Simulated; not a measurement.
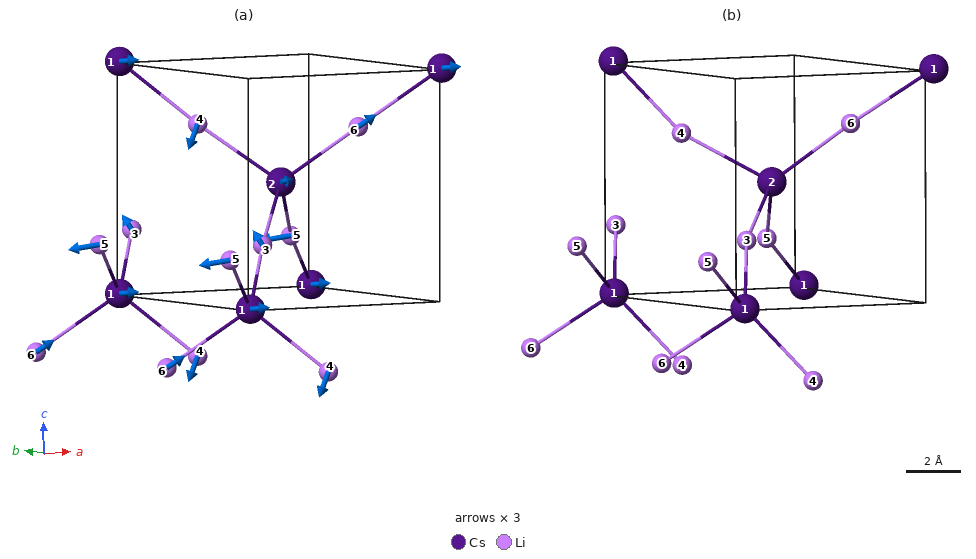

The structure of crystalline CsLi₂ (built on the cuprite_224 type) (coarse preliminary run) before (left) and after (right) a relaxation, at one scale. The blue arrows give the displacements (the part carried along by the change of the cell is left out), magnified 3 times.

Style: ball-and-stick. Shown: the cell of the calculation, from a free direction.

All numbers below come from an electronic-structure code, DFT PBE, scalar-relativistic, plane waves, PAW. Set-up: plane-wave cutoff 420 eV; k-point mesh 4 × 4 × 4; occupations gaussian; smearing width 0.1 eV; no spin polarisation; cell and atoms relaxed; force threshold 0.015 eV/Å; at most 120 steps.

**What changed between the two?**

The run was cut off at its time limit before the relaxation converged, so the last structure is only a point on the way. Over 3 geometry steps the energy falls by 22.9 meV per atom. Largest force component: 0.077 eV/Å at the start, 0.14 eV/Å at the end. The pressure goes from −0.02 to −0.08 GPa. Li5 moves most relative to the cell: 0.40 Å roughly along [−3 2 −1]. Largest moves by element: Li 0.40 Å, Cs 0.25 Å. Cell: a 8.626 → 8.542 Å (−1.0 %), b 8.827 → 8.812 Å (−0.2 %), c 8.727 → 8.725 Å (0.0 %), β 90.0° → 90.5°, γ 90.1° → 90.3°. Volume −1.2 %. Some distances before and after: Cs1–Li5 3.719 → 3.840 Å, Cs2–Li6 3.642 → 3.753 Å, Cs1–Li3 3.693 → 3.777 Å, Cs1–Li6 3.910 → 3.846 Å. Among the angles between lasting bonds that change: Cs1–Li5–Cs2 173.6° → 155.5°, Cs1–Li4–Cs2 176.1° → 161.8°, Cs1–Li3–Cs2 176.2° → 165.3°. The space group stays P1 (No. 1). The run took 7 min on 1 thread of Arm Neoverse N1, on a shared host, peak memory 0.87 GiB.
